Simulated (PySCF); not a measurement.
**doublet [S2F2]+ at 6 levels**

We compute a comparison of 6 runs (UHF/3-21G, UB3LYP/6-31G*, U-wB97M-V/def2-SVPD, U-wB97X/def2-SVPD, UCAM-B3LYP/def2-SVPD, USCS-MP2/def2-SVPD) of doublet [S2F2]+. The job is set up through a Python script.

The calculation is run with PySCF 2.14.0.

3 further runs of the same task are left out: 3 set aside as unsound or not needed.

**1. The structure to begin with**

The species is [S2F2]+ (4 atoms), meant as a doublet with charge +1. SMILES of the parent species: `FS(F)=S`. The coordinates come from a PBE0-D4/def2-TZVP relaxation. That shape belongs to the parent species and isn't relaxed for this state.

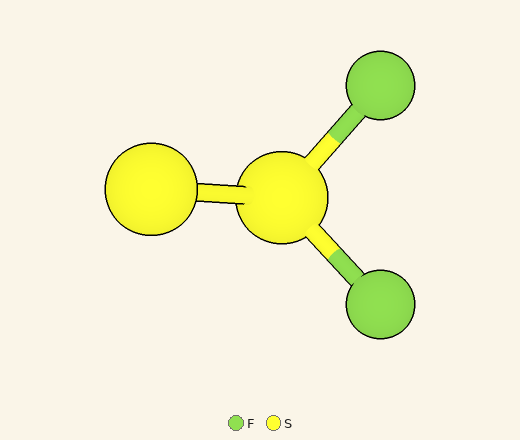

The structure, seen from a chosen angle (fluorine green, sulfur yellow).

**2. The energy at UHF/3-21G (run 1)**

input.py reads:

```python
from pyscf import gto

mol = gto.M(
    atom='F 0.734930 0.336790 1.199050; S -0.480890 -0.090070 0.240730; F 0.313460 -1.382440 -0.286190; S -0.567510 1.135710 -1.153590',
    charge=1,
    spin=1,
    basis='3-21g',
    max_memory=1860,
    verbose=4,
)

calc0 = mol.UHF()
calc0.conv_tol = 1e-10
calc0.kernel()
if not calc0.converged:
    calc0 = calc0.newton().run(calc0.mo_coeff, calc0.mo_occ)

energy = calc0.e_tot
print('Final energy', energy)
```

On the command line:

```console
$ OMP_NUM_THREADS=1 python input.py
```

Output:

```text
PySCF version 2.14.0

[... 108 lines left out ...]
converged SCF energy = -988.400172505397  <S^2> = 0.7582685  2S+1 = 2.0082515
Final energy -988.4001725053965
```

Run time: 0.74 s. Hardware: 1 thread of Arm Neoverse V2, shared host; peak memory 0.12 GiB.

**3. A single-point energy at UB3LYP/6-31G(d) (spherical functions) (run 2)**

job.py reads:

```python
from pyscf import gto, dft

molecule = gto.M(
    atom='''
F      1.388816     0.636441     2.265876
S     -0.908750    -0.170208     0.454914
F      0.592354    -2.612433    -0.540821
S     -1.072438     2.146181    -2.179969
''',
    spin=1,
    unit='bohr',
    basis='6-31g*',
    charge=1,
    verbose=3,
    max_memory=1860,
)

ks = dft.UKS(molecule, xc='b3lyp')
ks.conv_tol = 1e-10
ks.grids.level = 5
ks.kernel()
if not ks.converged:
    ks = ks.newton().run(ks.mo_coeff, ks.mo_occ)

etot = ks.e_tot
print('Final energy', etot)
```

On the command line:

```console
$ OMP_NUM_THREADS=1 python job.py
```

Output:

```text
WARN: HOMO -0.290469913297352 >= LUMO -0.29046991329735

converged SCF energy = -995.609604818584  <S^2> = 0.75536817  2S+1 = 2.005361
Final energy -995.6096048185843
```

Wall time 17 s (1 thread of Arm Neoverse V2, shared host); peak memory 0.35 GiB.

Runs 3 to 5 aren't shown in full; the table further down has their settings and results.

**4. A single-point energy at USCS-MP2/def2-SVPD (run 6)**

run.py reads:

```python
from pyscf import gto, mp

molecule = gto.M(
    atom='''
F      0.734930     0.336790     1.199050
S     -0.480890    -0.090070     0.240730
F      0.313460    -1.382440    -0.286190
S     -0.567510     1.135710    -1.153590
''',
    charge=1,
    basis='def2-svpd',
    spin=1,
    max_memory=1860,
    verbose=3,
)

mf = molecule.UHF()
mf.conv_tol = 1e-10
mf.kernel()
if not mf.converged:
    mf = mf.newton().run(mf.mo_coeff, mf.mo_occ)

pt = mp.MP2(mf, frozen=12).run()
energy = mf.e_tot + 1.2 * pt.e_corr_os + pt.e_corr_ss / 3
print('E = %.10f Eh' % energy)
```

On the command line:

```console
$ OMP_NUM_THREADS=1 python run.py
```

Output:

```text
converged SCF energy = -993.105388650994  <S^2> = 0.77102268  2S+1 = 2.0209133
E(UMP2) = -993.752935785485  E_corr = -0.64754713449039
E(SCS-UMP2) = -993.728651476441  E_corr = -0.623262825446599
E = -993.7286514764 Eh
```

It took 4.5 s on 1 thread of Arm Neoverse V2, shared host; peak memory 0.27 GiB.

**5. Overview of the runs**

```tsv
run	level	integration grid	nlc grid	energy (Eh)	HOMO energy (eV)	LUMO energy (eV)	⟨S²⟩	wall time
1	UHF/3-21G	–	–	-988.400173	-19.11	-8.63	0.758	0.74 s
2	UB3LYP/6-31G* (spherical functions)	5	–	-995.609605	-15.78	-13.10	0.755	17 s
3	U-wB97M-V/def2-SVPD	5	1	-995.160391	-18.45	-10.94	0.755	1.8 min
4	U-wB97X/def2-SVPD	5	–	-995.188061	-18.64	-10.82	0.758	42 s
5	UCAM-B3LYP/def2-SVPD	5	–	-995.216835	-17.60	-11.84	0.758	41 s
6	USCS-MP2/def2-SVPD	–	–	-993.728651	-19.11	-8.46	0.771	4.5 s
```

**6. What came out**

| quantity | value |
| --- | --- |
| run 6: total energy | -993.72865 Eh |
| run 6: HOMO energy (Hartree–Fock orbitals) (highest over α and β) | -19.11 eV |
| run 6: LUMO energy (Hartree–Fock orbitals) (lowest over α and β) | -8.46 eV |
| run 6: correlation energy (12 core orbitals frozen) | -623.3 mEh |
| run 6: ⟨S²⟩ of the reference determinant | 0.771 |

**Reading.** Totals of different functionals can't be ranked against each other. All runs together took 3.6 min, the longest 1.8 min.
